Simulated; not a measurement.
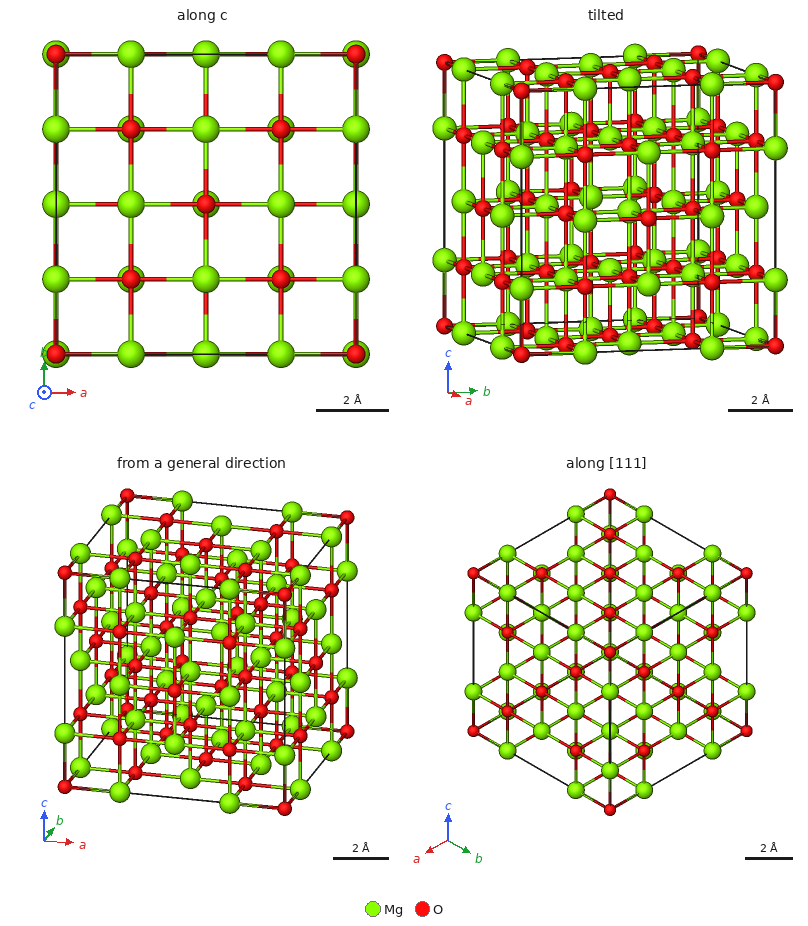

Crystal structure, ball-and-stick style, seen along the c axis, slightly off an axis, from a general direction and along [111]. The conventional unit cell is drawn as a box.

Cell dimensions are a = 8.35 Å, b = 8.35 Å, c = 8.35 Å, α = 90.00°, β = 90.00°, γ = 90.00°.

The composition is Mg8O7.

### Lattice type?

Face-centred cubic.

### What is the coordination of O?

Six Mg in an octahedral arrangement at about 2.1 Å.

### What is the topology of the bonding, in broad terms?

The bonds build a three-dimensional framework.

This is a known structure type with a point defect put in, not relaxed. It was the input of a calculation with the program.

At this level of theory the cell isn't at rest (compressed, at 10 GPa and forces up to 1.8 eV/Å), so its distances can differ from those at equilibrium, the more so the softer the solid.

The run behind this (15 atoms in its input) took 39 s of wall time on 2 threads (processor not recorded). The program was a development build.
